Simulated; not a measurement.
# How fast a defect catches an electron: V_O in Li₂O

An O vacancy (V_O) in Li₂O (Fm3̄m), in a supercell of 96 atoms. It takes up an electron and goes from charge +1 to 0, without light: the energy goes into the lattice (r²SCAN curves).

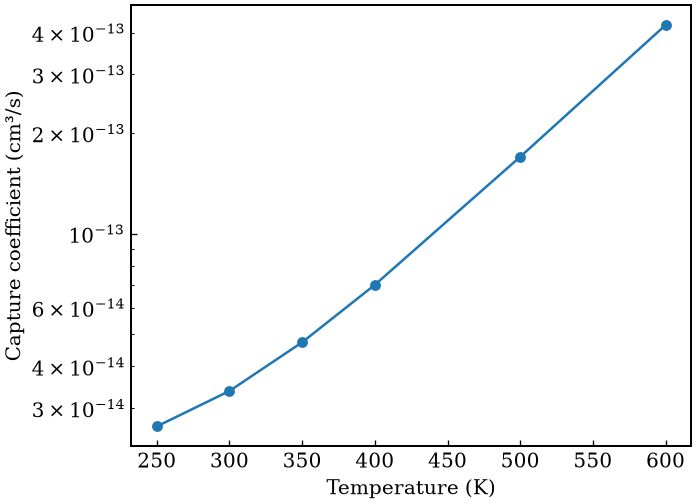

At 300 K the coefficient is 3.4 × 10⁻¹⁴ cm³/s. With 1 × 10¹⁷ such defects per cm³ a free electron would last about 0.00030 s if nothing else caught it; capture with light isn't counted. From 250 to 600 K it changes by a factor of 16, upwards, as is usual for capture by vibrations. The rate allows for one effective coordinate of the defect and for a long-range polar vibration of the host, which can carry much of it. In r²SCAN each capture sets 2.91 eV free, which goes into vibrations. Such rates depend exponentially on the curves, so errors of a power of ten are common.

Values given without a source come from calculations.

Wall times in the study that this comes from, which may hold more runs than are used here, all on 4 threads of Intel Xeon Platinum 8375C at 2.90GHz (Ice Lake), shared host:

| run | level | formula | atoms | charge | k-mesh | cutoff | runs | wall time |
| --- | --- | --- | --- | --- | --- | --- | --- | --- |
| cell relaxation | r2SCAN | Li2O | 3 | 0 | 10×10×10 | 500 eV | 1 | 1.4 s |
| relaxation of atoms | r2SCAN | Li2O | 96 | 0 | 1×1×1 | 500 eV | 2 | 7.2 to 33 s each |
| relaxation of atoms | r2SCAN, spin-polarised | Li64O31 | 95 | +1 | 1×1×1 | 500 eV | 1 | 79 s |
| relaxation of atoms | r2SCAN | Li64O31 | 95 | 0 | 1×1×1 | 500 eV | 1 | 39 s |
| SCF | r2SCAN | Li2O | 12 | 0 | 2×2×2 | 500 eV | 2 | 0.72 to 0.9 s each |
| SCF and fields at the nuclei, from a saved state | r2SCAN, spin-polarised | Li64O31 | 95 | +1 | 1×1×1 | 500 eV | 1 | 32 s |
| SCF, from a saved state | r2SCAN | Li64O31 | 95 | 0 | 1×1×1 | 500 eV | 7 | 5.9 to 15 s each |
| SCF and bands | r2SCAN | Li2O | 3 | 0 | 10×10×10 | 500 eV | 2 | 1.2 to 1.5 s each |
| SCF, from a saved state | r2SCAN, spin-polarised | Li64O31 | 95 | +1 | 1×1×1 | 500 eV | 5 | 9.3 to 35 s each |
| SCF | r2SCAN | Li64O31 | 95 | 0 | 1×1×1 | 820 eV | 1 | 36 s |
| SCF, from a saved state | r2SCAN | Li64O31 | 95 | 0 | 1×1×1 | 820 eV | 4 | 32 to 37 s each |
| SCF and states at listed k-points, from a saved state | r2SCAN | Li2O | 3 | 0 | 10×10×10 | 500 eV | 1 | 0.56 s |
| capture-carriers (post-processing) | r2SCAN | Li64O31 | 95 | 0 | – | – | 1 | 0.38 s |

Each time is that of one step. Some steps read the files of earlier runs, which need not all be listed here.
